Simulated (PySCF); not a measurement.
# C$_{4}$H$_{9}$Cl$_{3}$SSi: NMR shielding calculation

System: C$_{4}$H$_{9}$Cl$_{3}$SSi.
Method: GIAO PBE0/def2-SVP NMR shielding, non-relativistic, gas phase (PySCF 2.14.0).

The geometry comes from this level: PBE0-D3(BJ)/def2-SVP. Figures and captions count atoms from 1; the log counts them from 0 in places.

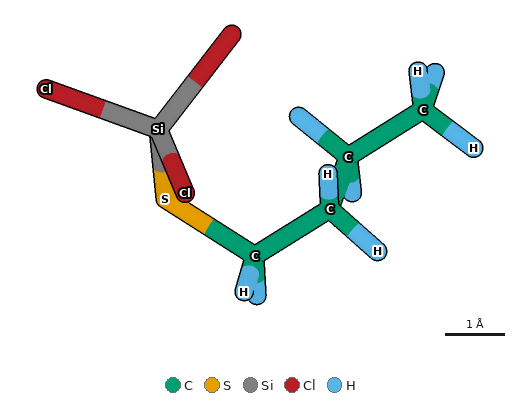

**Figure 1.** The structure (stick view, seen at a tilt). Bond lengths as drawn: Cl–Si 2.04 to 2.06 Å, C–C 1.52 Å, C–H 1.10 to 1.11 Å, C–S 1.84 Å and S–Si 2.10 Å.

### Summary

- outcome: converged
- total energy: −2224.658956 hartree
- HOMO: −7.52 eV
- LUMO: −0.26 eV
- dipole moment: 2.21 D
- isotropic shielding, C: 158.6 to 179.1 ppm
- isotropic shielding, S: 603.7 ppm
- isotropic shielding, Si: 363.7 ppm
- isotropic shielding, Cl: 776.7 to 829.1 ppm
- isotropic shielding, H: 28.3 to 30.6 ppm
- hardware: 1 CPU thread, shared host
- wall time: 31 s
- peak memory: 1.2 GiB

### Input file
```
{"job": {"xc": "PBE0", "basis": "def2-SVP", "kind": "nmr", "pop": false}, "charge": 0, "multiplicity": 1}
C     -2.236563    -0.614509     1.113455
C     -1.430388    -0.231118    -0.115900
C     -0.315446     0.755865     0.194133
C      0.543638     1.149573    -0.994448
S      1.333809    -0.236845    -1.914002
Si     2.579465    -1.070115    -0.438052
Cl     3.511921     0.395348     0.658667
Cl     1.591813    -2.281377     0.900352
Cl     3.971710    -2.212476    -1.403526
H     -2.701848     0.266227     1.585170
H     -3.041208    -1.321661     0.862035
H     -1.595153    -1.096091     1.868942
H     -2.093689     0.200704    -0.886513
H     -0.989603    -1.135076    -0.567819
H     -0.744256     1.688023     0.604452
H      0.326112     0.351908     0.996567
H      1.339898     1.848341    -0.700244
H     -0.058972     1.639832    -1.774926
```

The first line tells a small driver script what to run in PySCF; the rest is the geometry in Å.

Run as:
```bash
OMP_NUM_THREADS=1 python <driver script> task.json out
```

### What the program printed
```
coarse grid: 18048 points
cycle   1  E = -2224.3531249145  dE =  8.112e-01  |g| = 5.064e-01  |ddm| = 4.324e+00
cycle   2  E = -2224.3054563719  dE =  4.767e-02  |g| = 6.641e-01  |ddm| = 1.439e+00
cycle   3  E = -2224.4276158852  dE = -1.222e-01  |g| = 6.749e-02  |ddm| = 8.569e-01
cycle   4  E = -2224.4287875015  dE = -1.172e-03  |g| = 2.303e-02  |ddm| = 1.165e-01
cycle   5  E = -2224.4289226847  dE = -1.352e-04  |g| = 7.352e-03  |ddm| = 3.263e-02
cycle   6  E = -2224.4289362212  dE = -1.354e-05  |g| = 1.070e-03  |ddm| = 8.670e-03
cycle   7  E = -2224.4289364607  dE = -2.395e-07  |g| = 4.699e-04  |ddm| = 1.487e-03
final grid: 152096 points
cycle   8  E = -2224.6589348942  dE = -3.616e-05  |g| = 8.814e-03  |ddm| = 3.880e-02
cycle   9  E = -2224.6589231527  dE =  1.174e-05  |g| = 1.093e-02  |ddm| = 2.231e-02
cycle  10  E = -2224.6589559225  dE = -3.277e-05  |g| = 7.920e-04  |ddm| = 1.317e-02
cycle  11  E = -2224.6589560978  dE = -1.753e-07  |g| = 2.017e-04  |ddm| = 1.285e-03
cycle  12  E = -2224.6589561078  dE = -1.005e-08  |g| = 5.522e-05  |ddm| = 2.734e-04
cycle  13  E = -2224.6589561086  dE = -7.949e-10  |g| = 1.367e-05  |ddm| = 8.376e-05
```

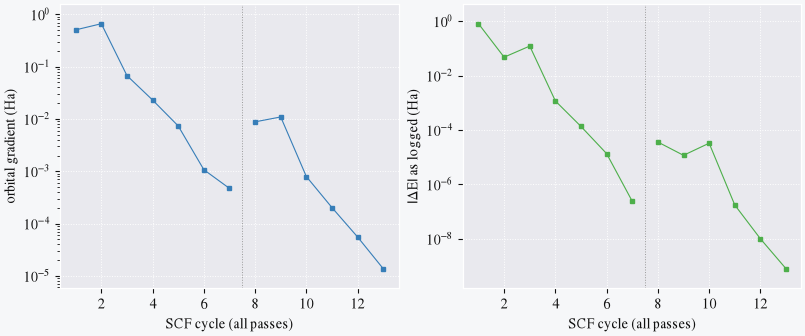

**Figure 2.** Convergence of the self-consistent field: orbital gradient and size of the energy change against the SCF cycle. The dotted line marks the change from a coarse to the final integration grid. The first 7 cycles use a coarse grid, the final grid takes over at cycle 8, and the field converges after 13 cycles in all.

```
converged SCF energy = -2224.6589561086

GIAO shielding tensors (ppm)
atom      isotropic    diamagn.    paramagn.     s11        s22        s33       span
  0 C      179.057     243.408     -64.351    169.674    173.199    194.297     24.622
  1 C      173.215     247.128     -73.913    161.181    176.265    182.199     21.018
  2 C      162.271     249.579     -87.308    149.594    160.890    176.330     26.736
  3 C      158.563     248.431     -89.868    136.730    162.225    176.733     40.003
  4 S      603.742    1057.664    -453.922    501.384    564.982    744.860    243.476
  5 Si     363.741     877.243    -513.502    337.821    362.056    391.345     53.524
  6 Cl     829.095    1147.312    -318.218    689.185    804.267    993.833    304.648
  7 Cl     776.706    1149.274    -372.567    663.148    699.053    967.919    304.771
  8 Cl     824.248    1143.009    -318.760    723.809    770.679    978.257    254.448
  9 H       30.629      29.097       1.531     26.228     28.241     37.417     11.189
 10 H       30.310      27.674       2.636     25.836     27.157     37.939     12.103
 11 H       30.557      30.905      -0.348     25.325     30.991     35.354     10.030
 12 H       30.496      31.559      -1.063     24.941     29.876     36.673     11.732
 13 H       29.424      33.897      -4.473     24.480     29.572     34.219      9.739
 14 H       30.073      32.723      -2.650     24.801     28.872     36.546     11.745
 15 H       29.919      36.666      -6.747     25.668     30.274     33.815      8.148
 16 H       28.344      32.123      -3.779     23.196     27.906     33.931     10.736
 17 H       29.036      31.312      -2.275     22.940     27.274     36.896     13.956
```

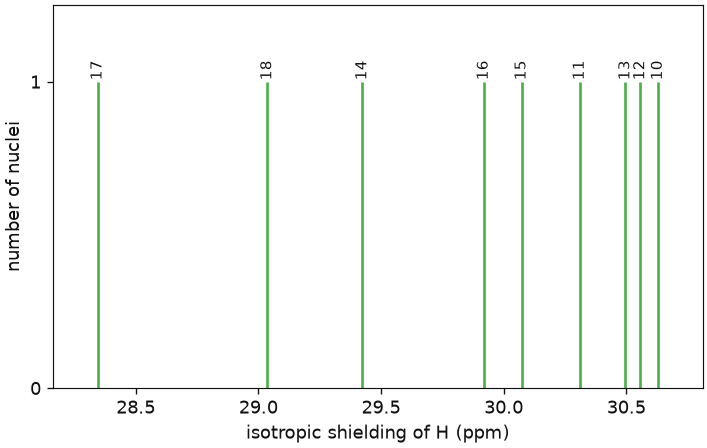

**Figure 3.** Isotropic shieldings of the hydrogen nuclei in this fixed geometry, labelled by atom number; shielding grows to the right, so chemical shift grows to the left. The least shielded is H17 (28.3 ppm), the most shielded H10 (30.6 ppm).

Hardware used: one thread of Arm Neoverse V1. The machine was shared with other jobs.
